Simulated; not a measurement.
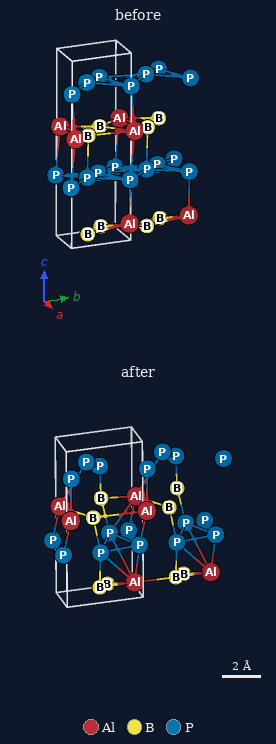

The structure of solid AlB2P3 (a generated structure, set up in P1) (coarse preliminary run) before (top) and after (bottom) a relaxation, at one scale.

A ball-and-stick model of the cell of the calculation, repeated 1 × 2 × 1 with one cell outlined, seen slightly off an axis.

Theory: DFT PBE, scalar-relativistic, plane waves, PAW.

The input:
```yaml
crystal:
  lattice:
    - [4.2359721877, 0.02346778, 0.0358010196]
    - [-2.0976624002, 3.5868357562, -0.0214790306]
    - [0.0829370448, -0.0095725156, 10.0594732873]
  atoms:
    - { symbol: Al, position: [-0.0333255189, -0.0113080719, 0.0860770483] }
    - { symbol: Al, position: [0.0086996714, 0.0599602474, 0.5817814765] }
    - { symbol: B, position: [0.3601574731, 0.6584010207, 0.0449641858] }
    - { symbol: B, position: [0.290255303, 0.651997431, 0.5750148301] }
    - { symbol: B, position: [0.7419864427, 0.3398873373, 0.0427765813] }
    - { symbol: B, position: [0.6781260158, 0.3632980334, 0.5649710872] }
    - { symbol: P, position: [0.9904810983, 0.9898825788, 0.3222905838] }
    - { symbol: P, position: [-0.0280496017, 0.0082326988, 0.8208623371] }
    - { symbol: P, position: [0.3470936346, 0.6166018012, 0.3325740226] }
    - { symbol: P, position: [0.3281012675, 0.6361623321, 0.8409293964] }
    - { symbol: P, position: [0.6622133747, 0.3507266717, 0.3393119221] }
    - { symbol: P, position: [0.6542608397, 0.3361579196, 0.8483040788] }
basis:
  ecutwfc: 420
kpoints:
  mp_grid: { grid: [6, 6, 2] }
hamiltonian:
  xc: pbe
scf:
  occupations: { method: gaussian, width: 0.2 }
  lower_state_search: "off"
output:
  forces: true
  stress: true
  eigenvalues: true
relax:
  adjacent_minimum: "off"
  f_tol: 0.025
  max_steps: 60
  cell: { stress_tol: 0.25 }
```

Run as
```bash
dft run input.yaml --threads 1 --pin off --max-ram 2560MiB --backend cpu --events-out ev --progress --plain --runs-dir out
```

Describe what moved and what it gained.

Answer. The run was cut off at its time limit before the relaxation converged, so the last structure is only a point on the way. After 11 accepted moves (12 points after the start) the energy has fallen by 408 meV per atom. The largest force component goes from 1.8 to 2.4 eV/Å. The pressure goes from 1.42 to 4.11 GPa. The line search rejected the trial step at point 4 of the run. The atom that moves furthest relative to the cell is Al2 (1.32 Å roughly along [3 −1 0]). By element the largest moves are Al 1.32 Å, P 0.69 Å, B 0.64 Å. The drawn cell changes as follows: a 4.236 → 4.678 Å (+10.4 %), b 4.155 → 5.270 Å (+26.8 %), c 10.060 → 8.361 Å (−16.9 %), α 90.6° → 91.0°, β 89.0° → 89.4°, γ 120.0° → 123.0°; the volume changes by +12.7 %. Near-neighbour distances that change, for instance: Al2–B4 2.643 → 4.258 Å, Al2–B6 2.314 → 3.700 Å, P9–P11 2.649 → 3.850 Å, B5–P11 2.999 → 1.840 Å. New bonds form, among them: B3–B5 (2.27 → 1.65 Å), B4–B6 (2.25 → 1.64 Å), B4–P10 (2.69 → 1.97 Å), B4–P9 (2.46 → 1.94 Å). Bonds break, among them: Al1–B3 (2.46 → 3.21 Å), Al2–B4 (2.13 → 3.14 Å), Al2–B6 (2.31 → 3.70 Å). Among the angles between lasting bonds that change: B4–Al2–B6 62.1° → 114.9°, P7–Al2–P8 170.0° → 117.8°, P7–Al1–P8 177.4° → 132.1°. The space group stays P1 (No. 1).

The PBE cell relaxation behind this (12 atoms in its input) was stopped at its time limit after 9.8 min of wall time on one thread of Intel Xeon at 2.5 GHz (Skylake/Cascade Lake), with a peak memory of 0.5 GiB. The host was shared, and the program was a development build.
